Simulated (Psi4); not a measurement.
# C3H7Br (1-bromopropane) at HF/STO-3G

Aim: the energy change on altering one bond length of C3H7Br (1-bromopropane) at HF/STO-3G, from 2 runs. 

The calculation is run with Psi4 1.11.

## (1) The system as given

C3H7Br: 11 atoms, total charge 0, spin state singlet. As SMILES, `CCCBr`. The shape is that of a PBE0-D4/def2-TZVP optimisation. This is one conformer, not always the lowest.

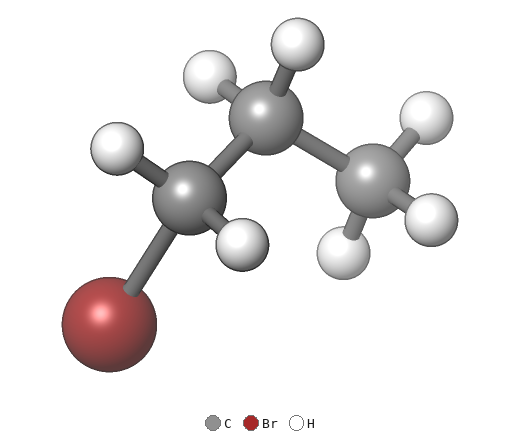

The structure, seen from a chosen angle (carbon grey, bromine red, hydrogen white).

## (2) Energy and gradient at HF/STO-3G

c3h7br.json

```json
{
  "schema_name": "qcschema_input",
  "schema_version": 1,
  "molecule": {
    "schema_name": "qcschema_molecule",
    "schema_version": 2,
    "symbols": ["C", "C", "C", "Br", "H", "H", "H", "H", "H", "H", "H"],
    "geometry": [-1.04955389, 2.22288484, 0.32994618, -0.43973927, -0.48792729, 1.03613683, 1.41956226, -1.76387036, -0.71148189, 0.08050233, -2.20190888, -4.12262651, -1.92846551, 2.32228443, -1.53370172, -2.34855163, 3.06419091, 1.6939505, 0.66027031, 3.38242079, 0.28534864, -2.16940559, -1.61533789, 1.131568, 0.40175577, -0.54461907, 2.93096522, 3.14544913, -0.66575051, -0.9439182, 1.89841886, -3.66115539, -0.08069131],
    "molecular_charge": 0,
    "molecular_multiplicity": 1,
    "fix_symmetry": "c1",
    "fix_com": true,
    "fix_orientation": true
  },
  "driver": "gradient",
  "model": {
    "method": "scf",
    "basis": "STO-3G"
  },
  "keywords": {
    "puream": true,
    "e_convergence": 1e-09,
    "d_convergence": 1e-08,
    "scf_type": "pk",
    "scf_properties": ["MULLIKEN_CHARGES", "DIPOLE", "QUADRUPOLE"]
  }
}
```

The run is started by

```sh
$ psi4 --qcschema c3h7br.json -n 1 --memory 1600MB
```

stdout:

```text
[...]
  Running in c1 symmetry.
[...]
  Nuclear repulsion =  245.542620496683469
[...]
  Multiplicity = 1
[...]
  Nalpha       = 30
  Nbeta        = 30
[...]
    Number of basis functions: 40
[...]
   @RHF iter   1: -2660.89526881635402   -4.08732e+00   7.19206e-03 DIIS/ADIIS
[...]
   @RHF iter  10: -2660.97216956894545   -6.36646e-12   4.20853e-09 DIIS
[...]
    Orbital Energies [Eh]
    ---------------------
    Doubly Occupied:
       1A   -484.445303     2A    -63.172425     3A    -57.722474
       4A    -57.720186     5A    -57.720170     6A    -11.088394
       7A    -11.065477     8A    -11.044768     9A     -9.120360
      10A     -6.871794    11A     -6.859456    12A     -6.859362
      13A     -2.228497    14A     -2.224004    15A     -2.223926
      16A     -2.211347    17A     -2.211346    18A     -1.051016
      19A     -0.933438    20A     -0.830248    21A     -0.749027
      22A     -0.610015    23A     -0.595348    24A     -0.549183
      25A     -0.486984    26A     -0.473186    27A     -0.464101
      28A     -0.391825    29A     -0.300841    30A     -0.299777
[...]
  @RHF Final Energy: -2660.97216956894545
   => Energetics <=
    Nuclear Repulsion Energy =            245.5426204966834689
    One-Electron Energy =               -4207.9810233306143346
    Two-Electron Energy =                1301.4662332649854761
    Total Energy =                      -2660.9721695689454464
[...]
 Multipole Moments:
 ------------------------------------------------------------------------------------
     Multipole            Electronic (a.u.)      Nuclear  (a.u.)        Total (a.u.)
 ------------------------------------------------------------------------------------
 L = 1.  Multiply by 2.5417464519 to convert [e a0] to [Debye]
 Dipole X            :         -1.8487290            2.0586675            0.2099385
 Dipole Y            :         75.0871987          -74.9582544            0.1289443
 Dipole Z            :        137.5901397         -136.8808000            0.7093397
 Magnitude           :                                                    0.7509085
 L = 2.  Multiply by 1.3450342976 to convert [e a0^2] to [Debye ang]
 Quadrupole XX       :        -74.3627587           48.1235715          -26.2391872
 Quadrupole XY       :         48.8161240          -49.1389760           -0.3228520
[...]
  Mulliken Charges: (a.u.)
   Center  Symbol    Alpha    Beta     Spin     Total
       1     C     3.08795  3.08795  0.00000 -0.17591
       2     C     3.04719  3.04719  0.00000 -0.09439
       3     C     3.06532  3.06532  0.00000 -0.13064
       4    BR    17.53797 17.53797  0.00000 -0.07595
       5     H     0.46609  0.46609  0.00000  0.06781
       6     H     0.46878  0.46878  0.00000  0.06245
       7     H     0.47094  0.47094  0.00000  0.05812
       8     H     0.46708  0.46708  0.00000  0.06584
       9     H     0.46908  0.46908  0.00000  0.06184
      10     H     0.46022  0.46022  0.00000  0.07956
      11     H     0.45937  0.45937  0.00000  0.08126
[...]
  -Total Gradient:
     Atom            X                  Y                   Z
    ------   -----------------  -----------------  -----------------
       1        0.004317193860    -0.024581307119     0.006917145320
       2        0.008914451280     0.011688709936    -0.031620527077
       3       -0.007882387238     0.013316011097     0.044814140409
       4       -0.003653838920    -0.001745836083    -0.011364020318
       5       -0.002170464366     0.000978237241    -0.004621277231
       6       -0.003196897639     0.003359997884     0.002927290336
       7        0.004806054708     0.004326481860    -0.000486444531
       8       -0.003087997344    -0.003663345955     0.000970140819
       9        0.004181273294    -0.002383701731     0.004660684565
      10       -0.000492493299     0.000781670501    -0.006168022066
      11       -0.001734894355    -0.002076917095    -0.006029108994
[...]
```

Wall time 2.2 s (1 thread of Intel Xeon Platinum 8488C (Sapphire Rapids), shared host); peak memory 0.2 GiB.

## (3) The distorted shape

job.in

```
memory 1600 mb

molecule mol {
  C
  C 1 R2
  C 2 R3 1 A3
  Br 3 R4 2 A4 1 D4
  H 1 R5 2 A5 3 D5
  H 1 R6 5 A6 2 D6
  H 1 R7 5 A7 6 D7
  H 2 R8 1 A8 5 D8
  H 2 R9 8 A9 1 D9
  H 3 R10 4 A10 2 D10
  H 3 R11 10 A11 4 D11

  R2 = 1.517095
  R3 = 3.3214
  A3 = 114.24409
  R4 = 1.953006
  A4 = 112.50733
  D4 = -65.46335
  R5 = 1.091639
  A5 = 111.02169
  D5 = 61.85437
  R6 = 1.091658
  A6 = 108.02313
  D6 = -121.7945
  R7 = 1.093492
  A7 = 107.81839
  D7 = -116.30075
  R8 = 1.093735
  A8 = 110.4347
  D8 = -61.76618
  R9 = 1.097542
  A9 = 106.40599
  D9 = 118.99963
  R10 = 1.08946
  A10 = 105.25499
  D10 = -122.40733
  R11 = 1.087957
  A11 = 109.36648
  D11 = 112.32961
  symmetry c1
}

set {
  basis         STO-3G
  reference     rhf
  puream        true
  e_convergence 1e-09
  d_convergence 1e-08
  scf_type      pk
}

e_tot = gradient('scf')
```

The run is started by

```sh
$ psi4 -n 1 job.in job.out
```

job.out, cut to the lines that bear on the results:

```text
[...]
  Running in c1 symmetry.
[...]
  Nuclear repulsion =  198.297694857148457
[...]
  Multiplicity = 1
[...]
  Nalpha       = 30
  Nbeta        = 30
[...]
    Number of basis functions: 40
[...]
   @RHF iter   1: -2660.56057934639648   -4.17474e+00   5.57196e-03 DIIS/ADIIS
[...]
   @RHF iter  12: -2660.61673003343185    1.81899e-12   3.01212e-09 DIIS
[...]
  @RHF Final Energy: -2660.61673003343185
   => Energetics <=
    Nuclear Repulsion Energy =            198.2976948571484570
    One-Electron Energy =               -4113.8681988587122760
    Two-Electron Energy =                1254.9537739681318271
    Total Energy =                      -2660.6167300334318497
[...]
 Multipole Moments:
 ------------------------------------------------------------------------------------
     Multipole            Electronic (a.u.)      Nuclear  (a.u.)        Total (a.u.)
 ------------------------------------------------------------------------------------
 L = 1.  Multiply by 2.5417464519 to convert [e a0] to [Debye]
 Dipole X            :        -12.1623788           12.7246930            0.5623142
 Dipole Y            :        -22.1829417           23.1500463            0.9671046
 Dipole Z            :          8.3771887           -8.6327064           -0.2555178
 Magnitude           :                                                    1.1475095
[...]
  -Total Gradient:
     Atom            X                  Y                   Z
    ------   -----------------  -----------------  -----------------
       1        0.000614714199     0.031176804479     0.007530775924
       2       -0.006174630802    -0.010313629925    -0.005873417598
       3        0.035532667686    -0.005995092029     0.021651750102
       4       -0.020152221192    -0.020902456543    -0.000316435880
       5       -0.002630836072    -0.003346123886     0.000033343526
       6        0.000154454818    -0.002249188500    -0.003899410289
       7        0.003742568373    -0.004145352236    -0.001009615554
       8        0.009142886431     0.017818249940    -0.009517446695
       9       -0.004769660452     0.019293481076    -0.009251292210
      10       -0.010063625479    -0.008151567907     0.006119755825
      11       -0.005396317224    -0.013185124137    -0.005468007220
[...]
```

Run time: 2.1 s. Hardware: 1 thread of Intel Xeon Platinum 8488C (Sapphire Rapids), shared host; peak memory 0.2 GiB.

## (4) Outcome

At HF/STO-3G:

| quantity | value |
| --- | --- |
| first shape: total energy | -2660.97217 Eh |
| first shape: dipole moment | 1.91 D |
| first shape: HOMO energy | -8.16 eV |
| first shape: LUMO energy | 9.64 eV |
| first shape: HOMO–LUMO gap | 17.80 eV |
| first shape: largest force on an atom | 2.438 eV/Å |
| distorted shape: total energy | -2660.61673 Eh |
| distorted shape: dipole moment | 2.92 D |
| distorted shape: HOMO energy | -4.44 eV |
| distorted shape: LUMO energy | 1.36 eV |
| distorted shape: HOMO–LUMO gap | 5.79 eV |
| distorted shape: largest force on an atom | 2.162 eV/Å |
| energy change with the C2–C3 bond stretched from 1.510 to 3.321 Å | 9.672 eV |

**Reading.** One bond (distorted shape) is far stretched, which a spin-restricted single reference describes badly; a broken-symmetry solution may lie lower. With the C2–C3 bond stretched from 1.510 to 3.321 Å the energy rises by 9.67 eV (933 kJ/mol). The first shape isn't relaxed at this level, so the change isn't measured from a minimum. A restricted reference can't describe the breaking bond well at this length. The minimal basis adds a large error of its own. The largest force (first shape) is 2.44 eV/Å: the shape isn't a stationary point for this species at this level.
